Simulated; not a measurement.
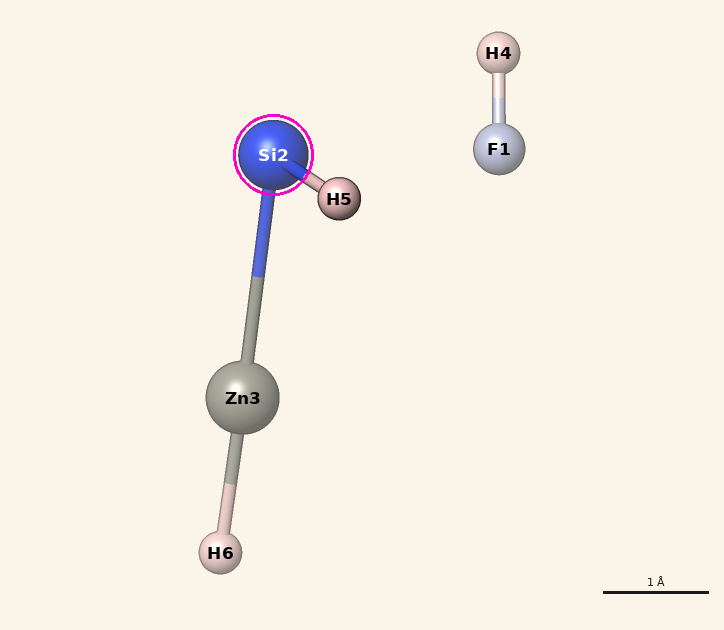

Orthographic view. Atoms fade into the background with distance from the viewer. Computed geometry: PBE0-D4/def2-TZVP optimisation. No frequency run is at hand to confirm it as a minimum.

Which atoms are bonded to the circled atom?

Answer. The circled atom is Si2; it is bonded to Zn3, H5.

Which two atoms are farthest apart in space?

Answer. H4 and H6, 5.47 Å.

Which atom is nearest the viewer?

Answer. H5, 1.7 Å in front of the mean position.

Timing: the PBE0-D4/def2-TZVP run behind this (6 atoms in its input) needed 32 s of wall time on 2 threads of Arm Neoverse V2. The host was shared, and the program was a development build.
